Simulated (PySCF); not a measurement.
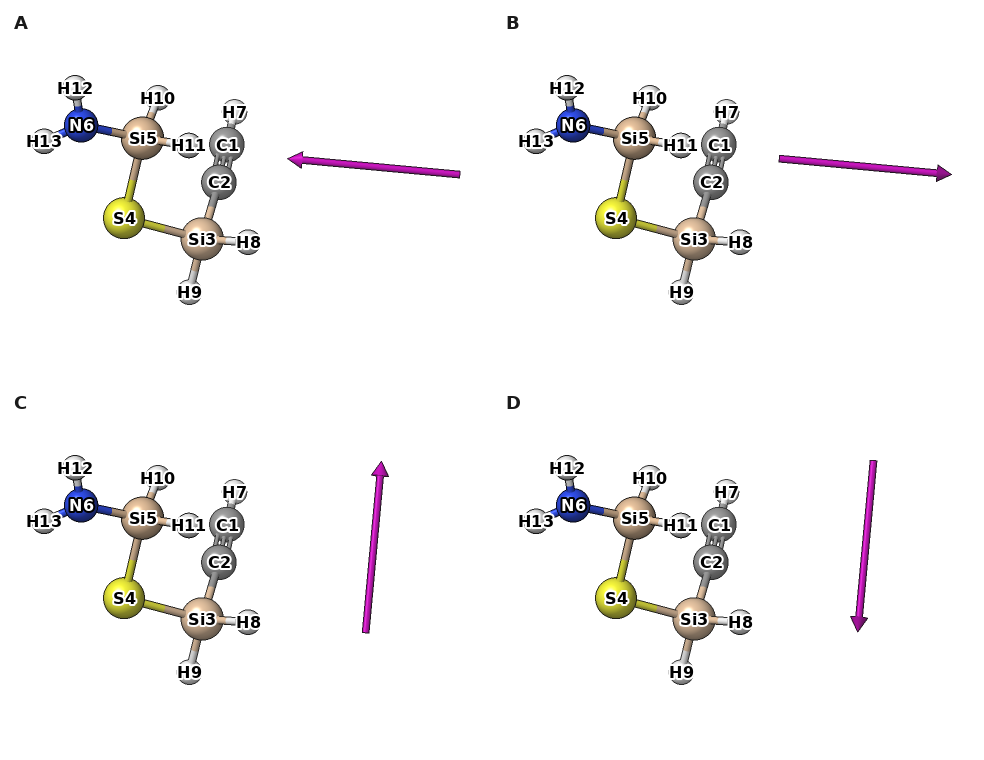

The same molecule four times, each with an arrow. The geometry was computed by an optimisation with GFN2-xTB. No frequency run is at hand to confirm it as a minimum. Level of theory: PBE0/pcSseg-1, gas phase (PySCF 2.14.0).

> Which arrow points along the dipole moment, from the negative to the positive end?

C. The dipole moment is 2.07 D; it points from the side of H9 to the side of H7 (the outermost atoms at the two ends).

The geometry is semi-empirical. Around Si such bond lengths and angles can be off by a tenth of an ångström or more and by several degrees, and values that hang on the shape move with them.

The PBE0/pcSseg-1 NMR shielding run behind this (13 atoms in its input) took 21 s on one thread of Arm Neoverse V1, with a peak memory of 0.72 GiB. The host was shared with other jobs, which can slow a run.
